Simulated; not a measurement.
## CH₅AlBFOS: single-point calculation

The run: single-point calculation of CH₅AlBFOS. Method and program: RKS PBE-QIDH/def2-TZVPPP.

The geometry comes from this level: PBE0-D4/def2-TZVP.

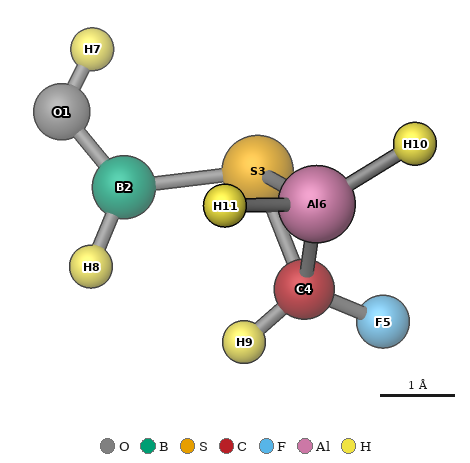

The input geometry (ball-and-stick view, seen at a tilt; atoms are numbered from 1 in the order of the input). Sticks mark near contacts.

## Input
```yaml
crystal:
  periodic: [false, false, false]
  atoms:
    - {symbol: O, position_ang: [0.964292, -2.386981, 1.104237]}
    - {symbol: B, position_ang: [0.073943, -1.417998, 0.833436]}
    - {symbol: S, position_ang: [0.547190, 0.349687, 0.886708]}
    - {symbol: C, position_ang: [-0.935255, 1.170600, 0.072922]}
    - {symbol: F, position_ang: [-1.233568, 2.318964, 0.750399]}
    - {symbol: Al, position_ang: [0.259280, 1.107537, -1.499393]}
    - {symbol: H, position_ang: [1.857835, -2.089420, 1.299520]}
    - {symbol: H, position_ang: [-1.049900, -1.718819, 0.571294]}
    - {symbol: H, position_ang: [-1.762923, 0.466883, 0.176935]}
    - {symbol: H, position_ang: [1.262800, 2.302945, -1.743593]}
    - {symbol: H, position_ang: [0.081707, -0.160298, -2.431765]}
basis:
  gaussian: {orbitals: def2-TZVPPP}
hamiltonian: {xc: {name: PBE-QIDH}, pseudopotentials: {relativity: scalar}}
accuracy: high
output: {forces: true}
```

Launched with:
```bash
dft run in.yaml --threads 4 --pin off --events-out ev --progress --plain --max-ram 10444MiB
```

## Log
```
Error: [file] can't be read: No such file or directory (os error 2)
```

## What the run reported

- outcome: refused by the program
- hardware: 4 threads of Intel Xeon @ 2.90GHz, 15 GiB of memory available, shared host

## What went wrong

A setting was made wrong on purpose: basis. The program refused the input: “[file] can't be read: No such file or directory (os error 2)”

Timing: the run behind this (11 atoms in its input) lasted 0.05 s of wall time on 4 threads of Intel Xeon Platinum 8375C. The machine was shared with other jobs. The program was a development build.
